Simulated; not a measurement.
## Single-point calculation of WS$_{2}$ (part 1 of 2)

- system: WS$_{2}$ (R3m, 3 atoms in the cell)
- method: DFT, HSE06, plane waves, PAW, no spin polarisation (unnamed code)

The structure was built on a prototype by a generator. The geometry comes from this level: r2scan-rvv10. Figures and captions count atoms from 1; the log counts them from 0 in places.

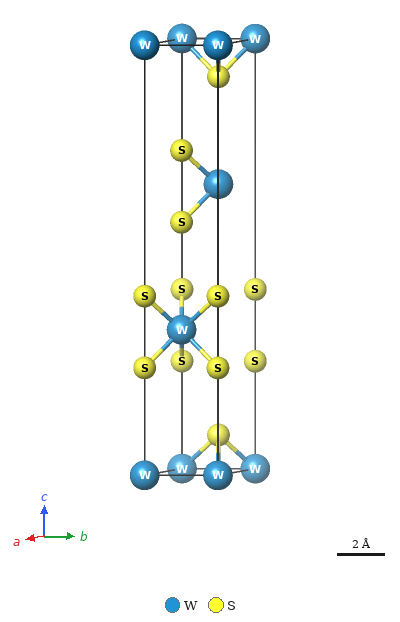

**Figure 1.** The input geometry (ball-and-stick view of the cell 3 times as large as that of the calculation, set on its symmetry axes, seen at an oblique angle). Near neighbours in the crystal (not all of them lie inside the picture): W has 6 S at 2.41 Å; S has 3 W at 2.41 Å.

## The input
```yaml
crystal:
  lattice:
    - [1.5858866934, 0.9156121093, 6.2374691031]
    - [-1.5858866934, 0.9156121093, 6.2374691031]
    - [0.0, -1.8312242186, 6.2374691031]
  atoms:
    - { symbol: W, position: [-1.15688e-05, -1.15688e-05, -1.15688e-05] }
    - { symbol: S, position: [0.4167981769, 0.4167981769, 0.4167981769] }
    - { symbol: S, position: [0.2498800587, 0.2498800587, 0.2498800587] }
kpoints:
  mp_grid: { grid: [6, 6, 6] }
  band_path:
    path:
      - [0.0, 0.0, 0.0]
      - [-0.5, -0.5, -0.5]
      - [-0.5, -0.181031976, -0.818968024]
      - [-0.181031976, 0.181031976, -0.5]
      - [0.0, 0.0, -0.5]
      - [0.0, 0.340515988, -0.340515988]
      - [-0.340515988, 0.0, -0.659484012]
      - [-0.5, 0.0, -0.5]
      - [0.0, 0.174479, -0.177083]
      - [-0.1629287784, 0.1629287784, -0.5]
    npoints: 1
hamiltonian:
  xc: hse06
scf:
  occupations: { method: fixed }
  n_extra_bands: 4
output:
  forces: true
  stress: true
  eigenvalues: true
  write_density: true
  write_potential: true
  elf: true
  volumetric_format: npy
```

Run as:
```bash
dft run input.yaml --threads 4 --pin off --max-ram 5529MiB --backend cpu --events-out ev --progress --plain --runs-dir out
```

## What the program printed
```
Warning: output.stress: scf.convergence.dr2_threshold = 1e-7 eV (the SCF's general default) is looser than the 3e-10 eV advised for a printed stress (1e-10 eV for each atom of the cell: 3). What an SCF threshold leaves in a stress goes as its square root, and in the free energy as the threshold itself, and one threshold admits the most on a small cell: of the crystals measured, under no hybrid functional and no lock of the moments, on runs that ended without the residual-converged pass, on stresses that held no estimate of that error, the worst erred by over 100 MPa in a component at 1e-7 eV an atom and by under 5 at 1e-10. Set scf.convergence.dr2_threshold to 3e-10 eV or tighter. The threshold is an SCF's pass mark: one that does not reach it within its budget of iterations ends unconverged, or closes short of it on a stop that the run arms, and scf.convergence.dr2_threshold's page says what that costs each kind of run
Warning: output.stress: scf.exx.energy_threshold = 1e-6 eV is looser than the 3e-8 eV advised for a stress under a hybrid functional (1e-8 eV for each atom of the cell: 3). Every SCF of the exchange loop can meet its threshold on dr2 while the loop round them stops early: no threshold on dr2 bounds what that leaves in the stress. Set scf.exx.energy_threshold to 3e-8 eV or tighter. The threshold is the loop's pass mark: a loop that does not reach it within its budget of cycles ends unconverged, and scf.exx.energy_threshold's page has the law
basis.fft_grid_basis auto: the FFT boxes are laid along the combinations [[1, -1, 0], [0, 1, 0], [0, -1, 1]] of the cell's own vectors, 3.172, 6.501 and 3.172 Å long. The dense box has 24×45×24 points. Along the cell's own vectors, as sized, it would have 45×45×45, 3.52 times as many. Of the 6 symmetry operations that the crystal satisfies within crystal.symmetry.tolerance (time reversal apart; of a slab, those that keep its plane) the dense box along the cell's own vectors carries 6, and the one as laid loses 4 of those. basis.fft_grid_basis: typed keeps the cell's own vectors: state it where this run's energies or levels are differenced outside the engine with another run's, or held beside a run that keeps those vectors. Those combinations have planes normal to reciprocal vector 3, as the cell's own vectors have. Each planar average written beside output.write_density, output.write_potential has a row for each plane of the box: 24. The volumetric files lie along those combinations, not along the cell's own vectors: a cube or XSF file states them, and fields.json those of NumPy files.
scf.n_extra_bands = 4 over 13 filled bands (N_el = 26.0): the run solves 17 bands
Engine: dft, aarch64-unknown-linux-gnu
Pseudopotentials: kind: paw
Pseudopotential: W, paw, valence charge 14, recommended cutoff 420 eV (normal), W.paw
Pseudopotential: S, paw, valence charge 6, recommended cutoff 420 eV (normal), S.paw
Functional definition: HSE06
  parameter a = 0.25
  parameter omega = 0.11/bohr
  exchange = pbe_x - a*pbe_x_sr(omega) + a*exact_x_sr(omega)
  correlation = pbe_c
davidson cushion auto → on  (no smearing: the cushion is to keep the highest requested band from converging to the state above it; pin scf.eigensolver.cushion to override)
Crystal: 3 atoms, lattice volume = 54.343 Å³
Basis set: ecut = 420 eV, 1041 PW (Γ), FFT grids on a1−a2, a2, −a2+a3, exchange–correlation on 48×90×48 points (8 copies of the dense FFT grid, shifted against one another)
Bands: 17, of which v1, the nominal top of the filled ones, is band 13 counted from 1 (12 counted from 0)
Symmetry: 6 space group operations
Space group: R3m (ITA 160), of the structure as read, at distance tolerance 3.8e-5 Å
k-points: 32 of 216 (time reversal used)
Non-local potential: W, projectors of the file, l = 0: 3, l = 1: 2, l = 2: 2, l = 3: 1
Non-local potential: S, projectors of the file, l = 0: 2, l = 1: 2, l = 2: 2
PAW form: soft (Blöchl's): semilocal exchange-correlation on the pseudo side does not see the compensation charge
PAW frozen core: W, regenerated for the run's functional, and the local potential with it (the file was generated under x = pbe(κ = 0.804, μ = 0.2195149727645171), c = pbe(β = 0.06672455060314922))
PAW frozen core: S, regenerated for the run's functional, and the local potential with it (the file was generated under x = pbe(κ = 0.804, μ = 0.2195149727645171), c = pbe(β = 0.06672455060314922))
PAW one-centre angular grid: W, 590 points (default); XC on 64 Gauss nodes
PAW one-centre angular grid: S, 110 points (default); XC on 64 Gauss nodes
Initial density: superposition of atomic densities (neutral atoms: chi_scale 0, normalization atom), corrected by the library's trained network
Initial wavefunctions: pseudopotential atomic-orbital guess
Functional: x = pbe(κ = 0.804, μ = 0.2195149727645171), c = pbe(β = 0.06672455060314922), warm-up for x = pbe(κ = 0.804, μ = 0.2195149727645171) + 0.25 (exact − pbe) at short range (hse, ω = 0.20786987370883472 Å⁻¹), c = pbe(β = 0.06672455060314922); HSE06 as pw.x's `hse` composes it (authors' and Libxc's form: `xc: wpbeh`)
SCF iter   1: F=—  HF=-12191.381722 eV  |F-HF|=—  |Δ(HF+E_count)|=         —  Δρ=5.67e-3  dr2=8.02e-3  ethr=1.77e-3  ⟨swp⟩=5.6  Hψ=2374  notcnv=0
preconditioner: auto → none  [insulator: Δε(μ)=1.064 eV  Ē_g=8.848 eV  n_scr=16 (ndim 8)  ℏωp=21.4 eV  f_vac=0.020]
SCF iter   2: F=—  HF=-12191.385507 eV  |F-HF|=—  |Δ(HF+E_count)|=   3.79e-3  Δρ=3.33e-3  dr2=9.41e-3  ethr=3.09e-5  ⟨swp⟩=3.9  Hψ=1738  notcnv=0
SCF iter   3: F=—  HF=-12191.386129 eV  |F-HF|=—  |Δ(HF+E_count)|=   6.22e-4  Δρ=2.43e-3  dr2=6.56e-3  ethr=3.09e-5  ⟨swp⟩=3.2  Hψ=1452  notcnv=0
iter 4 solved again at ethr=2.06e-6 eV; its pass at ethr=2.52e-5 eV (dr2=5.37e-4 eV) is discarded
SCF iter   4: F=—  HF=-12191.385963 eV  |F-HF|=—  |Δ(HF+E_count)|=   1.66e-4  Δρ=9.37e-4  dr2=5.15e-4  ethr=2.06e-6  ⟨swp⟩=3.0  Hψ=2525  notcnv=0
SCF iter   5: F=-12191.386082 eV  HF=-12191.386138 eV  |F-HF|=5.56e-5  |Δ(HF+E_count)|=   1.74e-4  Δρ=2.53e-4  dr2=7.79e-5  ethr=1.98e-6  ⟨swp⟩=3.0  Hψ=1399  notcnv=0
SCF 1 stopped early in 5 iterations: F = -12191.386082 eV  dr2 = 7.79e-5
  greatest PAW one-centre occupation: 0.999 electrons in one spin orbital (limit 2), on the W atom at site 0 (counted from 0), in its partial waves of l = 0
Initial density: handed on by an earlier stage of this run
Initial wavefunctions: those handed on with the density
Functional: x = pbe(κ = 0.804, μ = 0.2195149727645171) + 0.25 (exact − pbe) at short range (hse, ω = 0.20786987370883472 Å⁻¹), c = pbe(β = 0.06672455060314922); HSE06 as pw.x's `hse` composes it (authors' and Libxc's form: `xc: wpbeh`)
Exchange kernel: α = 0.2500, screened, ω = 0.2079 Å⁻¹, Wigner–Seitz truncation, v(0) = 1044.4048 eV·Å³, q-mesh 6×6×6, nearest image of the exchange supercell L = 19.03 Å, pair-density grid 20×45×20, without the augmentation charges, whose exchange is taken in its separable form by FFT convolution over the k-point mesh (the finest that the files' search goes to), smooth part of the exact exchange by density-matrix convolution
Frozen-core exchange: fock
SCF iter   1: F=—  HF=-12193.443202 eV  |F-HF|=—  |Δ(HF+E_count)|=         —  Δρ=7.10e-3  dr2=5.03e-2  ethr=3.00e-6  ⟨swp⟩=6.3  Hψ=2729  notcnv=0
preconditioner: auto → none  [insulator: Δε(μ)=1.568 eV  Ē_g=10.316 eV  n_scr=16 (ndim 8)  ℏωp=21.4 eV  f_vac=0.019]
SCF iter   2: F=—  HF=-12193.443958 eV  |F-HF|=—  |Δ(HF+E_count)|=   7.56e-4  Δρ=6.24e-3  dr2=7.84e-2  ethr=3.00e-6  ⟨swp⟩=5.0  Hψ=2347  notcnv=0
SCF iter   3: F=—  HF=-12193.430234 eV  |F-HF|=—  |Δ(HF+E_count)|=   1.37e-2  Δρ=1.83e-3  dr2=1.74e-3  ethr=3.00e-6  ⟨swp⟩=4.7  Hψ=2079  notcnv=0
SCF iter   4: F=—  HF=-12193.435784 eV  |F-HF|=—  |Δ(HF+E_count)|=   5.55e-3  Δρ=1.04e-3  dr2=3.84e-4  ethr=3.00e-6  ⟨swp⟩=3.2  Hψ=1735  notcnv=0
SCF iter   5: F=—  HF=-12193.435662 eV  |F-HF|=—  |Δ(HF+E_count)|=   1.22e-4  Δρ=3.60e-4  dr2=4.13e-5  ethr=1.40e-6  ⟨swp⟩=3.0  Hψ=1416  notcnv=0
SCF iter   6: F=—  HF=-12193.435777 eV  |F-HF|=—  |Δ(HF+E_count)|=   1.15e-4  Δρ=1.28e-4  dr2=6.78e-6  ethr=1.12e-7  ⟨swp⟩=3.1  Hψ=1593  notcnv=0
SCF iter   7: F=-12193.435774 eV  HF=-12193.435775 eV  |F-HF|=1.45e-6  |Δ(HF+E_count)|=   1.79e-6  Δρ=2.71e-5  dr2=2.05e-6  ethr=2.40e-8  ⟨swp⟩=3.0  Hψ=1513  notcnv=0
SCF 2 stopped early in 7 iterations: F = -12193.435774 eV  dr2 = 2.05e-6
  Residual-converged pass: ⟨swp⟩=4.0  Hψ=1614  notcnv=0  max |occ|·‖R‖ = 6.6e-6 eV (tolerance 6.7e-6 eV)  dr2=2.05e-6  dr2_onsite=1.24e-8  max |Δocc| = 0.0e0
hybrid outer 1: dexx = +7.016e-3 eV, tail = 1.09e-5 eV
Exchange kernel: α = 0.2500, screened, ω = 0.2079 Å⁻¹, Wigner–Seitz truncation, v(0) = 1044.4048 eV·Å³, q-mesh 6×6×6, nearest image of the exchange supercell L = 19.03 Å, pair-density grid 20×45×20, without the augmentation charges, whose exchange is taken in its separable form by FFT convolution over the k-point mesh (the finest that the files' search goes to), smooth part of the exact exchange by density-matrix convolution
Frozen-core exchange: fock
SCF iter   1: F=—  HF=-12193.435740 eV  |F-HF|=—  |Δ(HF+E_count)|=         —  Δρ=4.63e-5  dr2=7.01e-7  ethr=2.10e-7  ⟨swp⟩=3.0  Hψ=1375  notcnv=0
preconditioner: auto → none  [insulator: Δε(μ)=1.613 eV  Ē_g=10.263 eV  n_scr=16 (ndim 8)  ℏωp=21.4 eV  f_vac=0.020]
SCF iter   2: F=—  HF=-12193.435740 eV  |F-HF|=—  |Δ(HF+E_count)|=   2.23e-7  Δρ=1.74e-5  dr2=1.37e-7  ethr=2.39e-9  ⟨swp⟩=3.2  Hψ=1626  notcnv=0
SCF iter   3: F=—  HF=-12193.435740 eV  |F-HF|=—  |Δ(HF+E_count)|=   1.30e-7  Δρ=5.88e-6  dr2=2.73e-8  ethr=4.20e-10  ⟨swp⟩=3.4  Hψ=1368  notcnv=0  defer=4
SCF iter   4: F=—  HF=-12193.435740 eV  |F-HF|=—  |Δ(HF+E_count)|=   6.24e-9  Δρ=1.44e-6  dr2=1.49e-9  ethr=9.13e-11  ⟨swp⟩=3.0  Hψ=1370  notcnv=0
SCF iter   5: F=—  HF=-12193.435740 eV  |F-HF|=—  |Δ(HF+E_count)|=   1.70e-9  Δρ=6.05e-7  dr2=5.24e-10  ethr=4.36e-12  ⟨swp⟩=3.9  Hψ=1534  notcnv=0  defer=5
SCF iter   6: F=-12193.435740 eV  HF=-12193.435740 eV  |F-HF|=5.46e-12  |Δ(HF+E_count)|=  1.15e-10  Δρ=1.42e-7  dr2=1.84e-11  ethr=1.82e-12  ⟨swp⟩=3.0  Hψ=1385  notcnv=0
SCF 3 converged in 6 iterations: F = -12193.435740 eV  dr2 = 1.84e-11
  Residual-converged pass: ⟨swp⟩=3.0  Hψ=1250  notcnv=0  max |occ|·‖R‖ = 3.9e-7 eV (tolerance 4.0e-7 eV)  dr2=1.87e-11  dr2_onsite=4.97e-13  max |Δocc| = 0.0e0
  greatest PAW one-centre occupation: 0.998 electrons in one spin orbital (limit 2), on the W atom at site 0 (counted from 0), in its partial waves of l = 0
```

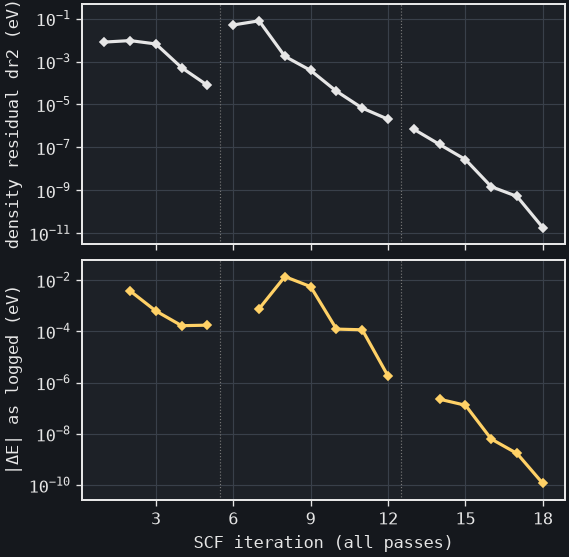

**Figure 2.** Convergence of the self-consistent field: density residual dr2 and size of the energy change against the SCF iteration. The run starts with a semilocal functional; after that each stretch between dotted lines is one SCF of the hybrid functional between two exact rebuilds of the exchange operator by the outer loop. Early passes are stopped at a loose threshold. The passes take 5, 7 and 6 iterations.

```
hybrid outer 2: dexx = +2.356e-7 eV, tail = 3.46e-9 eV, Δε = 1.24e-3 eV (about 2.29e-5 eV left of the loop's levels), ΔF = 2.97e-4 eV/Å (tail 1.33e-4)
NSCF: frozen V_eff on 10 k-points
hybrid SCF converged: 2 outer / 13 inner (+5 warm-up), last move |dexx| = 2.36e-7 eV, tail = 3.46e-9 eV
Stability not checked: this state was not tested for a lower state beside it, because the functional holds exact exchange (a hybrid, or Hartree-Fock), whose exchange loop this test does not read (fock_operator; see scf.lower_state_search)
Free energy (F): -12193.435740 eV
Frozen-core exchange: fock
Harris-Foulkes:  -12193.435740 eV  (|F-HF|=5.46e-12)
Internal energy: -12193.435740 eV  (E = F + TS)
E sigma→0 (E₀):  -12193.435740 eV
Fermi energy:    11.068997 eV
--- Per-component energies (eV) ---
  E_band       = -239.647489
  E_kinetic    = 664.408609
  E_local      = -1804.835291  (includes V_loc(G=0)·N_el)
  E_nonlocal   = 57.953011
  E_hartree    = 717.375700
  E_xc         = -369.017615
  E_vxc        = -331.020343  (∫ρ·V_xc dr)
  E_exx        = -63.332660  (= α·E_x^exact, valence–valence)
  E_paw        = -9793.745113  (= ΣΔE_a)
  E_vpaw       = -134.239521  (= ΣTr[D̂ρ^β])
  E_aug_tail   = -0.000060  (compensation charges beyond the density's cutoff)
  E_ewald      = -1599.132786
  E_core_change = -3.109535  (= ΣΔE_core)
  E_smearing   = -0.000000  (= −TS)
  E_closure    = 0.000000  (closes the sum)
  Σ components = -12193.435740   (vs F -12193.435740, Δ=0.00e0)
```

Time and hardware: the HSE06 single point behind this (3 atoms in its input) took 76 s on 4 threads of Arm Neoverse V2, with a peak memory of 1.9 GiB. The host was shared, and the unnamed code was a development build.
